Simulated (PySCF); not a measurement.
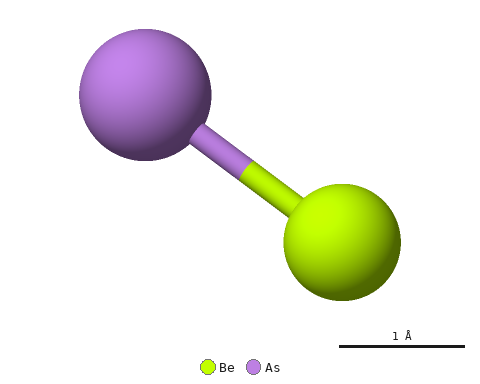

A diatomic species, drawn at its PBE/STO-3G (UKS) bond length. State: charge +1, triplet. Singly occupied orbitals: π↑↑. Program: PySCF 2.14.0; non-relativistic.

Give the equilibrium distance, the harmonic wavenumber and the dissociation energy to ground-configuration atoms with PBE/STO-3G (UKS); PBE0/STO-3G (UKS).

The species is BeAs⁺.

| level | r_e (Å) | ω_e (cm⁻¹) | D_e (eV) |
| --- | --- | --- | --- |
| PBE/STO-3G (UKS) | 2.001 | 696 | 5.17 |
| PBE0/STO-3G (UKS) | 2.008 | 693 | 4.66 |
